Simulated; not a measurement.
```sh
dft run in.yaml --threads 2 --pin off --events-out ev --progress --plain --max-ram 4352MiB
```

```yaml
crystal:
  periodic: [false, false, false]
  atoms:
    - {symbol: Na, position_ang: [-2.313125, 1.375946, -0.365194]}
    - {symbol: C, position_ang: [-0.030824, 1.424457, 0.134123]}
    - {symbol: N, position_ang: [0.850521, 0.476505, 0.254106]}
    - {symbol: Si, position_ang: [0.302505, -1.184760, 0.010001]}
    - {symbol: H, position_ang: [1.834859, 0.688665, 0.483829]}
    - {symbol: H, position_ang: [-0.223986, -1.321869, -1.367958]}
    - {symbol: H, position_ang: [1.456251, -2.142140, 0.188351]}
    - {symbol: H, position_ang: [-0.740852, -1.501233, 1.013006]}
basis:
  gaussian: {orbitals: def2-TZVPP}
hamiltonian: {xc: pbe, dispersion: d4}
```

Work out the structure from the coordinates.

It has 8 atoms: 1 carbon, 4 hydrogen, 1 nitrogen, 1 sodium and 1 silicon (CH4NNaSi). The point group is Cs. Coordination: 1 C bent; 1 N trigonal planar; 1 Si tetrahedral.

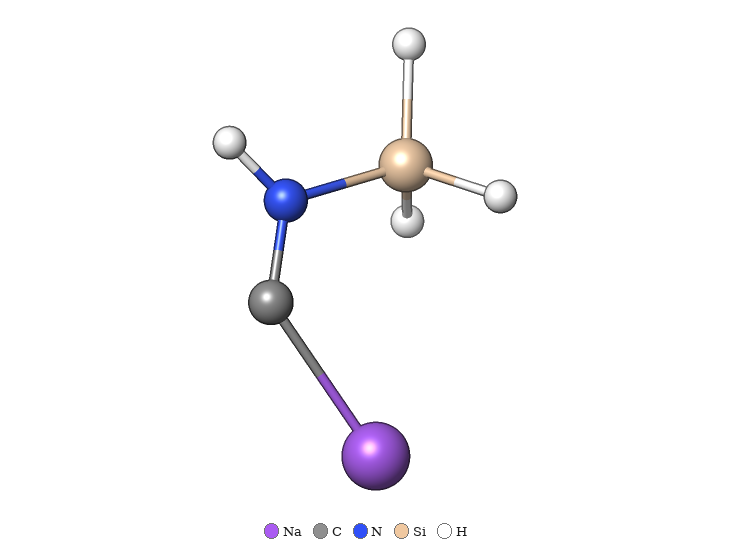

Run time: the PBE-D4/def2-TZVPP run behind this (8 atoms in its input) needed 1.7 s (wall time) on 2 threads of Intel Xeon 6975P-C. The host was shared, and the program was a development build.
